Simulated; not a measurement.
```sh
dft run in.yaml --threads 2 --pin off --events-out ev --progress --plain --max-ram 4352MiB
```

```yaml
crystal:
  periodic: [false, false, false]
  atoms:
    - {symbol: Si, position_ang: [-0.511679, 1.368500, -0.775946]}
    - {symbol: C, position_ang: [-0.351727, -0.122706, -0.030722]}
    - {symbol: C, position_ang: [-0.247802, -1.282013, 0.565924]}
    - {symbol: S, position_ang: [-1.380861, -1.857175, 1.777933]}
    - {symbol: H, position_ang: [0.129958, 2.582445, -0.235426]}
    - {symbol: H, position_ang: [-1.258178, 1.533246, -2.038165]}
    - {symbol: H, position_ang: [-0.780476, -3.036940, 2.000172]}
    - {symbol: H, position_ang: [0.563358, -1.973509, 0.342943]}
basis:
  gaussian: {orbitals: def2-TZVPP}
hamiltonian: {xc: pbe, dispersion: d4}
```

What structure does this define?

It has 8 atoms: 2 carbon, 4 hydrogen, 1 sulfur and 1 silicon (C₂H₄SSi). This geometry has Cs symmetry. Coordination: 1 Si trigonal planar; 1 C linear; 1 C trigonal planar; 1 S bent.

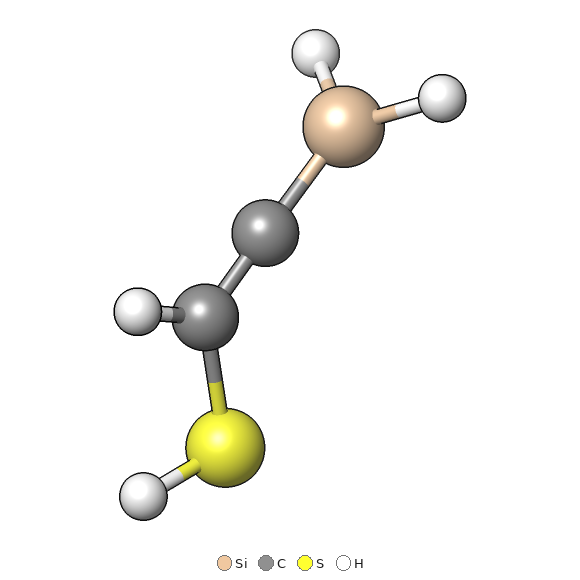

Timing: the PBE-D4/def2-TZVPP run behind this (8 atoms in its input) needed 2 s (wall time) on 2 threads of Intel Xeon Platinum 8223CL. The host was shared, and the program was a development build.
